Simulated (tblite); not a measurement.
## Geometry relaxation, with input and output: C5H11NSi2 (part 1 of 4)

- system: C5H11NSi2
- method: GFN2-xTB geometry optimisation, gas phase (tblite 0.8.0)

It belongs to a series of runs on one base structure; here: H on C replaced by CH2CN.

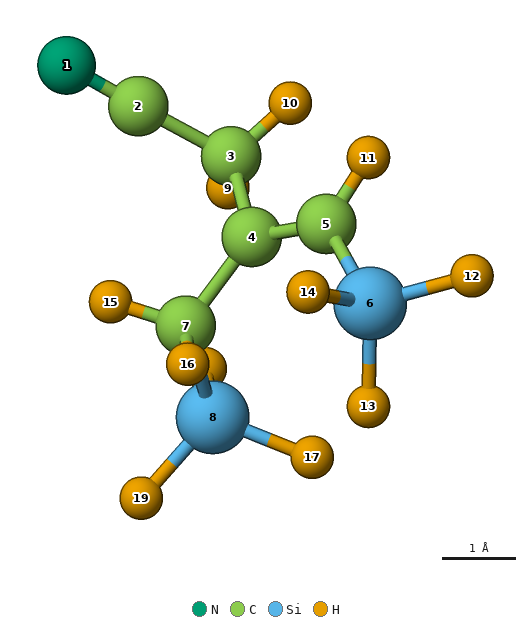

**Figure 1.** The starting structure (ball-and-stick view, seen at a tilt; atoms are numbered from 1 in the order of the input). Bond lengths as drawn: C–C 1.36 to 1.53 Å, C–H 1.08 to 1.10 Å, C–N 1.16 Å, C–Si 1.84 to 1.88 Å and H–Si 1.48 to 1.50 Å.

## Input file
```
{"job": {"kind": "relax", "xc": "GFN2-xTB", "basis": "xTB"}, "charge": 0, "multiplicity": 1}
N     -0.657800    -3.048500    -2.320700
C     -0.787600    -2.456600    -1.333000
C     -0.941600    -1.725000    -0.057300
C      0.019400    -0.538300     0.029800
C      1.048500    -0.607300     0.920300
Si     2.382300     0.601900     1.275900
C     -0.249200     0.628300    -0.908600
Si    -1.614600     1.813600    -0.394100
H     -1.976700    -1.365200     0.030500
H     -0.807000    -2.415800     0.781200
H      1.166300    -1.489900     1.534000
H      2.941600     0.315900     2.624400
H      1.833500     1.982300     1.262200
H      3.464400     0.483200     0.259700
H     -0.491900     0.241600    -1.898800
H      0.655400     1.220400    -1.041900
H     -1.308800     2.439500     0.915100
H     -2.899600     1.053700    -0.270800
H     -1.786400     2.875400    -1.415400
```

The first line tells a small driver script what to run in tblite; the rest is the geometry in Å.

Command:
```bash
OMP_NUM_THREADS=1 python <driver script> task.json out
```

## Output
```
step      E/eV     max force
  0    -615.52547    2.057
  1    -615.57527    4.489
  2    -615.61943    2.273
  3    -615.66547    1.024
  4    -615.68384    0.395
  5    -615.69912    0.432
  6    -615.71270    0.457
  7    -615.71891    0.265
  8    -615.72248    0.165
  9    -615.72551    0.187
 10    -615.72821    0.200
 11    -615.73023    0.145
 12    -615.73207    0.121
 13    -615.73431    0.169
 14    -615.73698    0.188
 15    -615.73942    0.130
 16    -615.74134    0.103
 17    -615.74323    0.134
 18    -615.74547    0.192
 19    -615.74740    0.155
 20    -615.74846    0.058
 21    -615.74903    0.062
 22    -615.74966    0.092
 23    -615.75064    0.138
 24    -615.75179    0.125
 25    -615.75267    0.073
 26    -615.75324    0.065
 27    -615.75379    0.079
 28    -615.75448    0.099
 29    -615.75517    0.072
 30    -615.75563    0.053
 31    -615.75592    0.036
 32    -615.75619    0.052
 33    -615.75652    0.053
 34    -615.75686    0.048
 35    -615.75715    0.041
 36    -615.75738    0.034
 37    -615.75760    0.037
 38    -615.75781    0.037
 39    -615.75801    0.036
 40    -615.75821    0.036
 41    -615.75844    0.045
 42    -615.75872    0.049
 43    -615.75904    0.053
 44    -615.75935    0.049
 45    -615.75962    0.053
 46    -615.75987    0.042
 47    -615.76012    0.038
 48    -615.76040    0.052
 49    -615.76070    0.064
 50    -615.76094    0.051
 51    -615.76109    0.024
 52    -615.76118    0.024
 53    -615.76129    0.043
 54    -615.76146    0.062
 55    -615.76168    0.064
 56    -615.76191    0.041
 57    -615.76209    0.029
 58    -615.76221    0.026
 59    -615.76235    0.036
 60    -615.76252    0.037
 61    -615.76275    0.040
 62    -615.76300    0.046
 63    -615.76319    0.039
 64    -615.76334    0.029
 65    -615.76348    0.027
 66    -615.76365    0.034
 67    -615.76384    0.044
 68    -615.76401    0.036
 69    -615.76414    0.021
 70    -615.76424    0.023
 71    -615.76434    0.030
 72    -615.76446    0.034
 73    -615.76455    0.023
 74    -615.76460    0.015
 75    -615.76464    0.017
 76    -615.76469    0.029
 77    -615.76476    0.033
 78    -615.76483    0.024
 79    -615.76489    0.019
 80    -615.76494    0.019
 81    -615.76498    0.023
 82    -615.76501    0.019
 83    -615.76504    0.014
 84    -615.76508    0.019
 85    -615.76514    0.027
 86    -615.76523    0.035
 87    -615.76531    0.028
 88    -615.76537    0.020
 89    -615.76544    0.022
 90    -615.76552    0.031
 91    -615.76562    0.033
 92    -615.76570    0.020
 93    -615.76573    0.014
 94    -615.76576    0.010
 95    -615.76578    0.015
 96    -615.76582    0.016
 97    -615.76585    0.017
 98    -615.76588    0.021
 99    -615.76591    0.020
100    -615.76595    0.014
101    -615.76599    0.014
102    -615.76602    0.010
103    -615.76604    0.013
104    -615.76606    0.014
105    -615.76610    0.015
106    -615.76613    0.043
107    -615.76614    0.049
108    -615.76617    0.012
109    -615.76620    0.018
110    -615.76623    0.034
111    -615.76629    0.041
112    -615.76636    0.033
113    -615.76641    0.014
114    -615.76644    0.012
115    -615.76647    0.023
116    -615.76652    0.032
117    -615.76657    0.028
118    -615.76663    0.018
119    -615.76666    0.010
120    -615.76667    0.009
```

## Trajectory as extended XYZ (Å, eV, eV/Å), 43 of the 121 frames kept, from step=0 to step=120
```
19
Properties=species:S:1:pos:R:3:forces:R:3 step=0 energy=-615.52547
N    -0.6578   -3.0485   -2.3207   -0.2100   1.1120   1.7180
C    -0.7876   -2.4566   -1.3330    0.0670  -0.4330  -0.5070
C    -0.9416   -1.7250   -0.0573   -0.0860   0.0570  -0.7970
C     0.0194   -0.5383    0.0298    0.9450  -0.1050   0.6610
C     1.0485   -0.6073    0.9203   -1.5860  -0.2220  -1.1640
Si    2.3823    0.6019    1.2759    0.8630   1.0570   0.0850
C    -0.2492    0.6283   -0.9086    0.6360  -0.9210   0.2710
Si   -1.6146    1.8136   -0.3941   -0.9250   0.4430   0.4490
H    -1.9767   -1.3652    0.0305    0.0750   0.0180  -0.3060
H    -0.8070   -2.4158    0.7812    0.2720  -0.0470  -0.1930
H     1.1663   -1.4899    1.5340   -0.3640  -0.2600  -0.1290
H     2.9416    0.3159    2.6244   -0.1530   0.0600  -0.3580
H     1.8335    1.9823    1.2622    0.1770  -0.2550   0.0170
H     3.4644    0.4832    0.2597   -0.2560   0.0510   0.2630
H    -0.4919    0.2416   -1.8988   -0.0720  -0.1980  -0.0280
H     0.6554    1.2204   -1.0419    0.1650  -0.1010   0.1490
H    -1.3088    2.4395    0.9151   -0.0370  -0.1940  -0.3040
H    -2.8996    1.0537   -0.2708    0.3980   0.2500  -0.0380
H    -1.7864    2.8754   -1.4154    0.0900  -0.3110   0.2090
19
Properties=species:S:1:pos:R:3:forces:R:3 step=3 energy=-615.66547
N    -0.6601   -3.0311   -2.2968   -0.0590   0.3990   0.5920
C    -0.7900   -2.4490   -1.3150    0.0260  -0.1790  -0.3170
C    -0.9432   -1.7226   -0.0747   -0.0880   0.1220   0.1780
C     0.0204   -0.5446    0.0242    0.8140  -0.1680   0.5980
C     1.0364   -0.6107    0.9126   -0.5500   0.2380  -0.6160
Si    2.3998    0.6276    1.2752   -0.0840   0.0060  -0.0620
C    -0.2338    0.6045   -0.8990   -0.1180   0.0820  -0.0870
Si   -1.6377    1.8213   -0.3817    0.1060  -0.1580   0.0180
H    -1.9740   -1.3636    0.0171   -0.0410   0.0620  -0.2480
H    -0.7971   -2.4149    0.7686    0.1680   0.0500  -0.2440
H     1.1497   -1.4957    1.5248   -0.2840  -0.1890  -0.0880
H     2.9364    0.3181    2.6120   -0.0490   0.0470  -0.1470
H     1.8395    1.9772    1.2631    0.0550   0.1190   0.0140
H     3.4571    0.4854    0.2679    0.0020   0.0570   0.0350
H    -0.4936    0.2329   -1.8969   -0.0070  -0.1360   0.1230
H     0.6617    1.2150   -1.0353    0.0770  -0.1860   0.1700
H    -1.3099    2.4335    0.9064   -0.0010  -0.0450  -0.0090
H    -2.8883    1.0618   -0.2717   -0.0130   0.0340   0.0120
H    -1.7832    2.8643   -1.4082    0.0480  -0.1560   0.0780
19
Properties=species:S:1:pos:R:3:forces:R:3 step=6 energy=-615.71270
N    -0.6609   -3.0131   -2.2756    0.0450  -0.1250  -0.2560
C    -0.7929   -2.4372   -1.2992    0.0010   0.1980   0.1410
C    -0.9457   -1.7087   -0.0679    0.0260   0.0890   0.0030
C     0.0373   -0.5504    0.0272   -0.3540   0.1880  -0.2190
C     1.0331   -0.6042    0.9032    0.2170  -0.1500   0.2260
Si    2.3936    0.6342    1.2675   -0.0710   0.0040  -0.0500
C    -0.2350    0.5993   -0.8956    0.0830  -0.0580   0.0200
Si   -1.6325    1.8076   -0.3766    0.0840  -0.0850   0.0220
H    -1.9777   -1.3546   -0.0086   -0.0410   0.1160  -0.0330
H    -0.7797   -2.4137    0.7479    0.0220  -0.0480   0.1060
H     1.1176   -1.5046    1.5074   -0.0950   0.0090  -0.0540
H     2.9302    0.3226    2.5956   -0.0160   0.0130  -0.0160
H     1.8464    1.9882    1.2646    0.0210   0.1190  -0.0040
H     3.4559    0.4915    0.2722    0.0430   0.0500  -0.0470
H    -0.4944    0.2158   -1.8859    0.0090  -0.0900   0.0210
H     0.6705    1.1961   -1.0186    0.0390  -0.0850   0.0470
H    -1.3099    2.4276    0.9046    0.0240  -0.0280   0.0670
H    -2.8882    1.0662   -0.2704   -0.0820  -0.0390   0.0280
H    -1.7775    2.8465   -1.3995    0.0440  -0.0780  -0.0020
19
Properties=species:S:1:pos:R:3:forces:R:3 step=9 energy=-615.72551
N    -0.6590   -3.0062   -2.2733    0.0080   0.0730   0.0480
C    -0.7912   -2.4235   -1.2977    0.0400  -0.0240  -0.1630
C    -0.9479   -1.6979   -0.0643   -0.0550  -0.0570  -0.0310
C     0.0300   -0.5421    0.0281    0.0530  -0.0650   0.1670
C     1.0345   -0.6096    0.9032   -0.1140   0.0240  -0.0790
Si    2.3861    0.6389    1.2596    0.0140   0.0250  -0.0150
C    -0.2297    0.5942   -0.8959   -0.0020   0.0180  -0.0300
Si   -1.6257    1.7947   -0.3710   -0.0530   0.0050   0.0380
H    -1.9818   -1.3400   -0.0216    0.0210   0.0350   0.0580
H    -0.7719   -2.4134    0.7468   -0.0940   0.0870   0.0200
H     1.0952   -1.5123    1.4984    0.0120  -0.0500   0.0650
H     2.9256    0.3263    2.5865   -0.0180   0.0170  -0.0090
H     1.8520    2.0036    1.2645    0.0220   0.0150  -0.0210
H     3.4585    0.5000    0.2697   -0.0150   0.0550  -0.0270
H    -0.4934    0.1998   -1.8800    0.0350  -0.0270  -0.0300
H     0.6804    1.1808   -1.0079    0.0670   0.0010  -0.0420
H    -1.3073    2.4209    0.9103    0.0240  -0.0590   0.0390
H    -2.8941    1.0648   -0.2668    0.0130  -0.0190   0.0270
H    -1.7701    2.8302   -1.3960    0.0420  -0.0550  -0.0140
19
Properties=species:S:1:pos:R:3:forces:R:3 step=11 energy=-615.73023
N    -0.6563   -3.0031   -2.2781    0.0230   0.0830   0.0170
C    -0.7878   -2.4159   -1.3054   -0.0190  -0.0190   0.0030
C    -0.9520   -1.6976   -0.0660   -0.0270   0.0070  -0.0190
C     0.0228   -0.5399    0.0357    0.1160  -0.0860   0.0090
C     1.0317   -0.6133    0.9034   -0.0500   0.0460   0.0140
Si    2.3832    0.6418    1.2551    0.0040   0.0020  -0.0020
C    -0.2263    0.5930   -0.8979   -0.0250  -0.0020   0.0290
Si   -1.6257    1.7896   -0.3661   -0.0120   0.0020   0.0070
H    -1.9824   -1.3305   -0.0204   -0.0040  -0.0170   0.0200
H    -0.7778   -2.4075    0.7515   -0.1070   0.0570  -0.0540
H     1.0889   -1.5175    1.5004    0.0290   0.0190   0.0390
H     2.9227    0.3288    2.5834   -0.0230   0.0210  -0.0300
H     1.8556    2.0117    1.2625    0.0210  -0.0350  -0.0250
H     3.4590    0.5081    0.2653   -0.0490   0.0480  -0.0070
H    -0.4898    0.1915   -1.8806    0.0480   0.0090   0.0080
H     0.6890    1.1750   -1.0078   -0.0050  -0.0200  -0.0430
H    -1.3040    2.4137    0.9169    0.0140  -0.0690   0.0130
H    -2.8969    1.0617   -0.2629    0.0390  -0.0110   0.0280
H    -1.7637    2.8199   -1.3966    0.0250  -0.0350  -0.0070
19
Properties=species:S:1:pos:R:3:forces:R:3 step=14 energy=-615.73698
N    -0.6476   -2.9865   -2.2862    0.0410   0.0180  -0.0890
C    -0.7878   -2.4064   -1.3116   -0.0740   0.0270   0.1300
C    -0.9608   -1.6935   -0.0711    0.0240   0.0700   0.0280
C     0.0246   -0.5464    0.0399   -0.0580   0.0660  -0.1660
C     1.0255   -0.6138    0.9119    0.1040  -0.0350   0.1120
Si    2.3787    0.6460    1.2483   -0.0330  -0.0200   0.0040
C    -0.2226    0.5885   -0.8957    0.0590  -0.0540   0.0060
Si   -1.6250    1.7812   -0.3585    0.0960  -0.0520  -0.0280
H    -1.9857   -1.3186   -0.0173   -0.0620   0.0220  -0.0690
H    -0.8034   -2.3938    0.7514   -0.0340  -0.1090   0.0190
H     1.0849   -1.5199    1.5095    0.0310   0.0780   0.0260
H     2.9152    0.3358    2.5750    0.0130   0.0050   0.0200
H     1.8636    2.0181    1.2553   -0.0250   0.0000  -0.0220
H     3.4518    0.5272    0.2570   -0.0250   0.0090  -0.0340
H    -0.4772    0.1817   -1.8791   -0.0080   0.0240   0.0240
H     0.6984    1.1631   -1.0139   -0.0660   0.0000   0.0120
H    -1.2969    2.3916    0.9288    0.0080  -0.0420   0.0100
H    -2.8949    1.0548   -0.2523    0.0110  -0.0230   0.0220
H    -1.7505    2.8001   -1.3989   -0.0020   0.0150  -0.0060
19
Properties=species:S:1:pos:R:3:forces:R:3 step=17 energy=-615.74323
N    -0.6353   -2.9600   -2.2939   -0.0120   0.0670   0.0680
C    -0.7960   -2.3986   -1.3100    0.0080  -0.0080  -0.0600
C    -0.9698   -1.6842   -0.0708   -0.0540  -0.0750   0.0430
C     0.0305   -0.5509    0.0364   -0.0080  -0.0430   0.1270
C     1.0230   -0.6145    0.9229   -0.0260   0.0000  -0.1030
Si    2.3720    0.6490    1.2426    0.0330   0.0330   0.0160
C    -0.2135    0.5791   -0.8951    0.0180  -0.0010  -0.0580
Si   -1.6138    1.7667   -0.3543    0.0030  -0.0070  -0.0070
H    -1.9954   -1.3039   -0.0251    0.0160   0.0460  -0.0660
H    -0.8328   -2.3925    0.7505    0.0050  -0.0510   0.0150
H     1.0842   -1.5145    1.5240    0.0020   0.0080   0.0660
H     2.9097    0.3438    2.5687    0.0340   0.0020   0.0320
H     1.8675    2.0240    1.2452   -0.0620   0.0160  -0.0100
H     3.4403    0.5472    0.2445   -0.0170  -0.0240  -0.0320
H    -0.4671    0.1743   -1.8763   -0.0520  -0.0140  -0.0660
H     0.7023    1.1533   -1.0180    0.0530   0.0750   0.0210
H    -1.2887    2.3634    0.9408    0.0170  -0.0240  -0.0140
H    -2.8890    1.0459   -0.2391    0.0480  -0.0090  -0.0010
H    -1.7376    2.7816   -1.4006   -0.0050   0.0090   0.0300
19
Properties=species:S:1:pos:R:3:forces:R:3 step=20 energy=-615.74846
N    -0.6259   -2.9329   -2.2990   -0.0250   0.0120   0.0070
C    -0.8032   -2.3897   -1.3085    0.0520   0.0190  -0.0180
C    -0.9826   -1.6845   -0.0649    0.0000  -0.0150  -0.0070
C     0.0289   -0.5572    0.0418    0.0280  -0.0320   0.0370
C     1.0241   -0.6171    0.9250   -0.0140   0.0160  -0.0240
Si    2.3699    0.6550    1.2403    0.0080   0.0150  -0.0040
C    -0.2027    0.5697   -0.9011   -0.0400   0.0050   0.0050
Si   -1.6018    1.7535   -0.3529   -0.0240   0.0210   0.0060
H    -2.0024   -1.2859   -0.0408    0.0300  -0.0030   0.0130
H    -0.8576   -2.4011    0.7530   -0.0240   0.0360  -0.0110
H     1.0850   -1.5053    1.5451   -0.0290   0.0110   0.0190
H     2.9107    0.3506    2.5685    0.0220   0.0210  -0.0250
H     1.8604    2.0302    1.2353   -0.0530  -0.0160   0.0110
H     3.4281    0.5593    0.2292   -0.0160  -0.0310  -0.0010
H    -0.4653    0.1677   -1.8825    0.0220  -0.0110  -0.0160
H     0.7096    1.1545   -1.0186    0.0110  -0.0430   0.0030
H    -1.2793    2.3369    0.9486    0.0300  -0.0020  -0.0170
H    -2.8774    1.0362   -0.2285    0.0300  -0.0190  -0.0190
H    -1.7285    2.7694   -1.3976   -0.0090   0.0160   0.0400
19
Properties=species:S:1:pos:R:3:forces:R:3 step=23 energy=-615.75064
N    -0.6254   -2.9214   -2.3027    0.0110  -0.0250  -0.0710
C    -0.7981   -2.3823   -1.3099   -0.0180   0.0080   0.0460
C    -0.9861   -1.6852   -0.0642    0.0540   0.0600  -0.0080
C     0.0288   -0.5618    0.0459   -0.0480   0.0790  -0.1030
C     1.0245   -0.6170    0.9259    0.0360  -0.0140   0.0930
Si    2.3692    0.6594    1.2381   -0.0400  -0.0180  -0.0160
C    -0.2028    0.5653   -0.9023    0.0400  -0.0350   0.0100
Si   -1.5998    1.7505   -0.3511    0.0460  -0.0290  -0.0050
H    -2.0011   -1.2786   -0.0446   -0.0200  -0.0030  -0.0030
H    -0.8716   -2.3995    0.7540    0.0010  -0.0260   0.0270
H     1.0804   -1.4995    1.5563   -0.0140   0.0260  -0.0080
H     2.9148    0.3572    2.5641    0.0250   0.0220  -0.0160
H     1.8488    2.0305    1.2331   -0.0390  -0.0110   0.0110
H     3.4210    0.5594    0.2224    0.0000  -0.0190  -0.0100
H    -0.4605    0.1630   -1.8865    0.0160  -0.0020   0.0390
H     0.7137    1.1468   -1.0182   -0.0340  -0.0500   0.0080
H    -1.2701    2.3260    0.9500    0.0280   0.0170   0.0160
H    -2.8693    1.0285   -0.2273   -0.0260  -0.0320  -0.0120
H    -1.7263    2.7678   -1.3905   -0.0180   0.0520   0.0050
```

Timing: the GFN2-xTB geometry optimisation behind this (19 atoms in its input) took 0.99 s (wall time) on one thread of Arm Neoverse V1, with a peak memory of 0.18 GiB. The host was shared with other jobs, which can slow a run.
